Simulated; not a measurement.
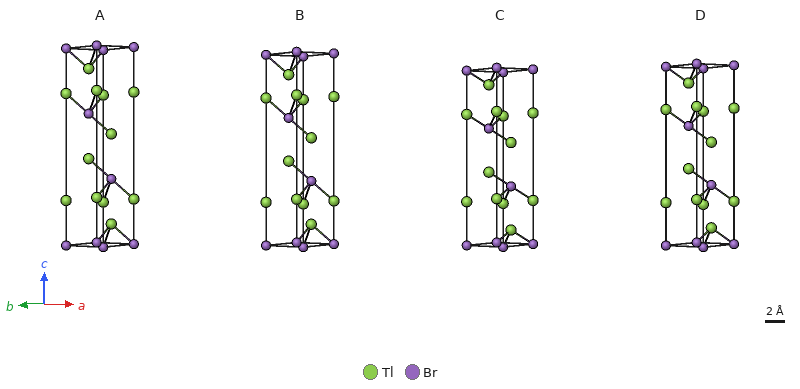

4 geometries from one relaxation of crystalline Tl2Br (built on the cadmium chloride_166 type) (coarse preliminary run), in shuffled order. The picture is a ball-and-stick view of the conventional cell (3 times the calculation's cell), seen from a free direction. Lengths and directions refer to the drawn axes.

Case: anti-cadmium chloride type (R-3m, No. 166).

Theory: DFT PBE, scalar-relativistic, plane waves, PAW. (plane-wave cutoff 420 eV; k-point mesh 6 × 6 × 6; occupations gaussian; smearing width 0.1 eV; no spin polarisation; cell and atoms relaxed; force threshold 0.04 eV/Å; at most 70 steps)

> Order the frames from highest to lowest energy.

C, D, B, A. They are steps 0, 1, 3, 6, at +1.520 eV per cell of the calculation, +0.452 eV per cell of the calculation, +15.1 meV per cell of the calculation relative to the last. The largest moves relative to the cell, 0.45 Å, are those of Tl atoms. Br stays in place. Cell: a = b 4.111 → 4.199 Å (+2.1 %), c 18.624 → 21.001 Å (+12.8 %). Volume +17.6 %. Near-neighbour distances that change, for instance: Br–Tl 2.836 → 3.275 Å. Among the angles between lasting bonds that change: Tl–Br–Tl 87.1° → 100.3°, Br–Tl–Br 92.9° → 79.7°, Tl–Br–Tl 92.9° → 79.7°. The space group stays R-3m (No. 166). Over 5 accepted moves (6 points after the start) the energy falls by 1.520 eV per cell of the calculation. The largest force component goes from 2.4 to 0.00059 eV/Å. The pressure goes from 12.46 to −0.12 GPa. At 1 point the geometry stayed and the basis and grid were re-selected for the new cell (energy shift of 3.2 meV per cell of the calculation at most each time).

Limits of the set-up: layers or molecules are held without a dispersion correction, so their spacing is unreliable.

Run time: the PBE cell relaxation behind this (3 atoms in its input) took 28 s on one thread of Arm Neoverse V1, with a peak memory of 0.34 GiB. Launch command: `dft run input.yaml --threads 1 --pin off --max-ram 2560MiB --backend cpu --events-out ev --progress --plain --runs-dir out`. The host was shared, and the program was a development build.
